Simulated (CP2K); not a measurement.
# C2H4GeN (SMILES [C]#[C][GeH2][NH2]) at PM6

What is the energy change on altering one bond length of C2H4GeN at PM6? 

The results are computed with CP2K 2026.2.

4 further runs of the same task are left out: 3 that didn't finish, 1 set aside as unsound or not needed.

## Step 1: The structure to begin with

C2H4GeN has 8 atoms, charge 0, and is taken as a doublet. As SMILES, `[C]#[C][GeH2][NH2]`. Geometry: a GFN2-xTB relaxation, a rough one for these elements and not checked as a minimum. This is one conformer, not always the lowest.

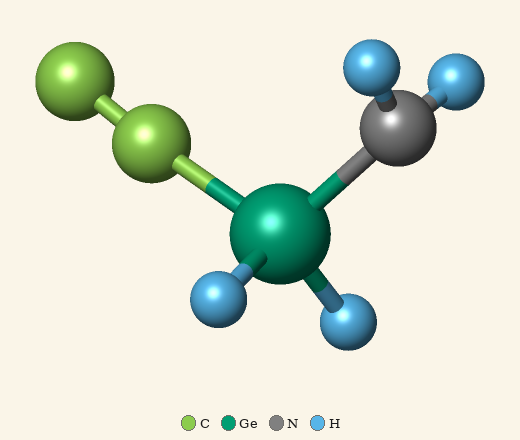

The structure, seen from a chosen angle (carbon green, germanium teal, nitrogen grey, hydrogen blue).

## Step 2: Energy and gradient at PM6

Input file gas.inp:

```
&FORCE_EVAL
  METHOD QS
  &DFT
    CHARGE 0
    MULTIPLICITY 2
    UKS T
    # Quickstep
    &QS
      METHOD PM6
      EPS_DEFAULT 1.0E-10
      &SE
        &COULOMB
          CUTOFF [angstrom] 50
          RC_RANGE [angstrom] 0
        &END
        &EXCHANGE
          CUTOFF [angstrom] 50
          RC_RANGE [angstrom] 0
        &END
      &END
    &END
    &POISSON
      PERIODIC NONE
      POISSON_SOLVER ANALYTIC
    &END
    &SCF
      SCF_GUESS ATOMIC
      EPS_SCF 1.0E-06
      MAX_SCF 40
      &OT ON
        MINIMIZER DIIS
        PRECONDITIONER FULL_ALL
      &END
      &OUTER_SCF
        EPS_SCF 1.0E-06
        MAX_SCF 5
      &END
    &END
    # extra output
    &PRINT
      &MOMENTS
        PERIODIC F
        REFERENCE COM
        MAX_MOMENT 1
      &END
      &MO_CUBES
        NLUMO 3
        NHOMO -1
        WRITE_CUBE F
      &END
      &HIRSHFELD OFF
      &END
    &END
  &END
  # atoms, cell and kinds
  &SUBSYS
    &CELL
      ABC [angstrom] 15.7 14.7 15.3
      PERIODIC NONE
    &END
    &COORD
      C      9.724320     6.627590     9.320800
      C      8.915180     7.149790     8.605970
      Ge     7.578640     7.881920     7.426310
      N      6.595040     6.591590     6.643820
      H      8.265810     8.631480     6.323430
      H      6.631510     8.719690     8.233210
      H      7.047740     5.980310     5.979200
      H      5.975680     6.043230     7.223580
    &END
  &END
  # extra output
  &PRINT
    &FORCES ON
    &END
  &END
&END
&GLOBAL
  PROJECT_NAME gas
  RUN_TYPE ENERGY_FORCE
  PRINT_LEVEL MEDIUM
&END
```

Started as:

```sh
$ OMP_NUM_THREADS=1 cp2k.psmp -i gas.inp -o gas.out
```

Log:

```text
CP2K| version string:                                       CP2K version 2026.2
[...]
 GLOBAL| Method name                                                        CP2K
[...]
 GLOBAL| Run type                                                   ENERGY_FORCE
[...]
                             - Atoms:                                          8
[...]
                             - Spherical basis functions:                     20
[...]
 Number of electrons:                                                         11
[...]
     1 OT DIIS     0.15E+00    0.0     0.23081706       -15.6914467727 -1.57E+01
[...]
    14 OT DIIS     0.15E+00    0.0     0.00000050       -20.3600018231 -5.97E-10
  *** SCF run converged in    14 steps ***
  Core-core repulsion energy [eV]:                           1018.78115503029380
  Core Hamiltonian energy [eV]:                              -883.80073429989204
  Two-electron integral energy [eV]:                        -1378.00849131867949
  Electronic energy [eV]:                                   -1572.80497995923179
  Total energy [eV]:                                         -554.02382492893810
  Atomic reference energy [eV]:                               559.65467380570828
  Heat of formation [kcal/mol]:                               129.85047014498372
[...]
 SE_DIPOLE| Moment [Debye]          0.43006015      -0.14276780       0.36929891
 SE_DIPOLE| Derivative [a.u.]       0.00000000       0.00000000       0.00000000
 *** WARNING in qs_scf_post_se.F:140 :: Printing of MO cube files not ***
 *** implemented for Semi-Empirical method.                           ***
 ENERGY| Total FORCE_EVAL ( QS ) energy [hartree]            -20.360001823143698
 FORCES| Atomic forces [hartree/bohr]
 FORCES|   Atom     x               y               z               |f|
 FORCES|      1 -1.19877084E-02  8.56286682E-03 -1.05850971E-02   1.81403451E-02
 FORCES|      2 -4.72303962E-03 -5.27492422E-04 -4.18132326E-03   6.32999334E-03
 FORCES|      3  1.65993993E-02 -2.37948901E-03  1.43473946E-02   2.20692038E-02
 FORCES|      4 -3.07382562E-03 -2.53872227E-03 -2.48943298E-03   4.70008418E-03
 FORCES|      5  5.03791073E-03  5.16767282E-04 -2.67758537E-03   5.72861731E-03
 FORCES|      6 -1.91348278E-03  9.57418442E-04  5.34355486E-03   5.75600946E-03
 FORCES|      7 -6.01457989E-04 -2.25152963E-03  8.40755919E-04   2.47750033E-03
 FORCES|      8  6.62204342E-04 -2.33981921E-03 -5.98266667E-04   2.50423472E-03
 FORCES| Sum     5.13478149E-16  2.22044605E-16 -5.55111512E-16
 FORCES| Total atomic force                                       7.88106850E-16
[...]
```

It took 1.6 s on 1 thread of Arm Neoverse N1, shared host; peak memory 0.14 GiB.

## Step 3: The distorted shape

Input file qs.inp:

```
&global
    project qs
    run_type ENERGY_FORCE
    print_level MEDIUM
&end global

&force_eval
    method Quickstep
    &dft
        multiplicity 2
        uks T
        &qs
            method PM6
            eps_default 1.0E-10
            &se
                &coulomb
                    cutoff [angstrom] 50
                    rc_range [angstrom] 0
                &end coulomb
                &exchange
                    cutoff [angstrom] 50
                    rc_range [angstrom] 0
                &end exchange
            &end se
        &end qs
        &poisson
            periodic NONE
            poisson_solver ANALYTIC
        &end poisson
        &scf
            scf_guess ATOMIC
            eps_scf 1.0E-06
            max_scf 40
            &ot
                minimizer DIIS
                preconditioner FULL_ALL
            &end ot
            &outer_scf
                eps_scf 1.0E-06
                max_scf 5
            &end outer_scf
        &end scf
        &print
            &moments
                periodic F
                reference COM
                max_moment 1
            &end moments
            &mo_cubes
                nlumo 3
                nhomo -1
                write_cube F
            &end mo_cubes
            &hirshfeld OFF
            &end hirshfeld
        &end print
    &end dft
    &subsys
        &cell
            abc 15.7 14.7 15.3
            periodic NONE
        &end cell
        &coord
            C      9.683866     6.679807     9.285060
            C      8.955634     7.149790     8.641710
            Ge     7.619094     7.881920     7.462050
            N      6.635494     6.591590     6.679560
            H      8.306264     8.631480     6.359170
            H      6.671964     8.719690     8.268950
            H      7.088194     5.980310     6.014940
            H      6.016134     6.043230     7.259320
        &end coord
    &end subsys
    &print
        &forces ON
        &end forces
    &end print
&end force_eval
```

Started as:

```sh
$ OMP_NUM_THREADS=1 cp2k.psmp -i qs.inp > qs.out 2>&1
```

Log:

```text
CP2K| version string:                                       CP2K version 2026.2
[...]
 GLOBAL| Method name                                                        CP2K
[...]
 GLOBAL| Run type                                                   ENERGY_FORCE
[...]
                             - Atoms:                                          8
[...]
                             - Spherical basis functions:                     20
[...]
 Number of electrons:                                                         11
[...]
     1 OT DIIS     0.15E+00    0.0     0.23479160       -15.4801586895 -1.55E+01
[...]
    11 OT DIIS     0.15E+00    0.0     0.00000078       -20.3250092057 -1.57E-10
  *** SCF run converged in    11 steps ***
  Core-core repulsion energy [eV]:                           1037.83854430450492
  Core Hamiltonian energy [eV]:                              -887.69725812487366
  Two-electron integral energy [eV]:                        -1406.42582712663580
  Electronic energy [eV]:                                   -1590.91017168819144
  Total energy [eV]:                                         -553.07162738368652
  Atomic reference energy [eV]:                               559.65467380570828
  Heat of formation [kcal/mol]:                               151.80866892241747
[...]
 SE_DIPOLE| Moment [Debye]          0.61756001      -0.19978094       0.53277001
 SE_DIPOLE| Derivative [a.u.]       0.00000000       0.00000000       0.00000000
 *** WARNING in qs_scf_post_se.F:140 :: Printing of MO cube files not ***
 *** implemented for Semi-Empirical method.                           ***
 ENERGY| Total FORCE_EVAL ( QS ) energy [hartree]            -20.325009205761379
 FORCES| Atomic forces [hartree/bohr]
 FORCES|   Atom     x               y               z               |f|
 FORCES|      1  2.49108777E-01 -1.59307668E-01  2.20073255E-01   3.68600534E-01
 FORCES|      2 -2.60143879E-01  1.63844685E-01 -2.29824466E-01   3.83847892E-01
 FORCES|      3  1.01900634E-02  7.65718073E-04  8.71908601E-03   1.34330256E-02
 FORCES|      4 -2.20069114E-03 -1.96642096E-03 -1.76529360E-03   3.43891180E-03
 FORCES|      5  5.04963524E-03  4.35961301E-04 -2.58696825E-03   5.69045543E-03
 FORCES|      6 -1.82818538E-03  8.74236821E-04  5.34392187E-03   5.71524739E-03
 FORCES|      7 -6.89819528E-04 -2.27985724E-03  7.03179000E-04   2.48355808E-03
 FORCES|      8  5.14099721E-04 -2.36665497E-03 -6.62714287E-04   2.51088521E-03
 FORCES| Sum     6.93889390E-17  1.38777878E-16 -5.55111512E-17
 FORCES| Total atomic force                                       1.64789600E-16
[...]
```

It took 1.6 s on 1 thread of Arm Neoverse N1, shared host; peak memory 0.14 GiB.

## Step 4: Results

Level: PM6.

| quantity | value |
| --- | --- |
| first shape: total energy | -20.36000 Eh |
| first shape: dipole moment | 0.58 D |
| first shape: heat of formation at this unrelaxed shape | 129.9 kcal/mol |
| first shape: largest force on an atom | 1.135 eV/Å |
| distorted shape: total energy | -20.32501 Eh |
| distorted shape: dipole moment | 0.84 D |
| distorted shape: heat of formation at this unrelaxed shape | 151.8 kcal/mol |
| distorted shape: largest force on an atom | 19.738 eV/Å |
| energy change with the C1–C2 bond shortened from 1.199 to 1.079 Å | 0.952 eV |

In words: With the C1–C2 bond shortened from 1.199 to 1.079 Å the energy rises by 0.95 eV (22.0 kcal/mol). The first shape isn't relaxed at this level, so the change isn't measured from a minimum. The largest force (first shape) is 1.13 eV/Å: the shape isn't a stationary point for this species at this level.
